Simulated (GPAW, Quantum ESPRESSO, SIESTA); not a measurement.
# In-plane stress of wurtzite AlN under biaxial strain, GPAW plane waves, PBE

Calculated with GPAW 26.7.0: PBE; plane waves, PAW, 900 eV; k-mesh 8×8×4. The first two cell vectors are strained alike from typed lattice constants; the third vector's length and the atoms are relaxed. The geometries are those relaxed at QE, PBE.

```
in-plane strain (%)  in-plane stress (GPa, compression positive)
                 -4                                        22.48
                 -3                                        16.55
                 -2                                        11.04
                 -1                                        5.931
                  0                                        1.179
                 +1                                        -3.19
                 +2                                       -7.191
                 +3                                       -10.84
                 +4                                            ?
```

Task: Fit a second-order form in the logarithmic strain to the rows given and extrapolate to the withheld row.

**Working.**

With u = ln[(1 + ε)/(1 + ε0)], counted from the row at ε0 = +0 % where y0 = 1.179, a second-order form y = y0 + a u + b u² makes v = (y − y0)/u a line in u.

| u | v |
| --- | --- |
| -0.0408220 | -521.802 |
| -0.0304592 | -504.642 |
| -0.0202027 | -488.103 |
| -0.0100503 | -472.820 |
| 0.00995033 | -439.081 |
| 0.0198026 | -422.671 |
| 0.0295588 | -406.613 |

With n = 7: mean u = -0.00603178, mean v = -465.105, Σ(u − ū)² = 0.0042136, Σ(u − ū)(v − v̄) = 6.8891. Slope b = 6.8891 / 0.0042136 = 1635.0; intercept a = v̄ − b ū = -455.24.

At the withheld row u = 0.03922, v = a + b u = -391.1, and y = y0 + u v.

Prediction at +4: -14.16 GPa. The run gave -14.14 GPa, so the fit is low by 0.021 GPa (0.15 % of the value).

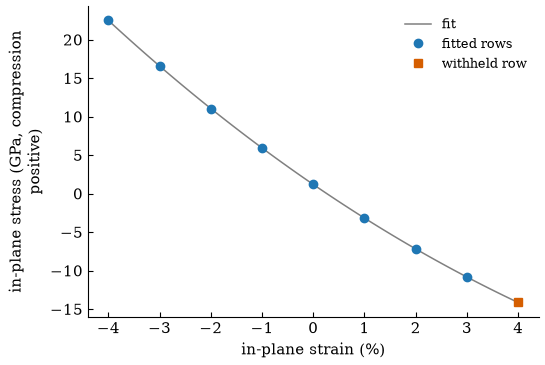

The fit, the rows that it rests on and the withheld row.

The first-order term gives a biaxial modulus of 455 GPa at ε0. The second-order term makes up 16 % of v at the withheld row. Among the rows given, the largest miss of the fit is at -3, by 0.012 GPa (0.033 % of the range of the table).

Limits: The nuclei are static. The DFT runs use Fermi–Dirac occupations of width 0.01 eV, and energies are free energies.

Measured cost of this study's runs, whether or not they are used above (PBE, AlN, 4 atoms, k-mesh 8×8×4), all on 2 MPI ranks of Arm Neoverse V2, shared host:

| program | run | runs | wall time |
| --- | --- | --- | --- |
| Quantum ESPRESSO's pw.x | cell relaxation | 9 | 34 s to 1.9 min each |
| Quantum ESPRESSO's pw.x | SCF | 1 | 14 s |

[Logs are printed without paths, hosts, clocks, repeated set-up lines and the standing remarks that a program may print on its own settings, such as how far it seeks lower states.]

[Hosts, paths, dates, database ids (printed as entryN), source tags and the programs' standing remarks are cut or masked in the printed files.]

[This study's Quantum ESPRESSO runs used version 7.5.]
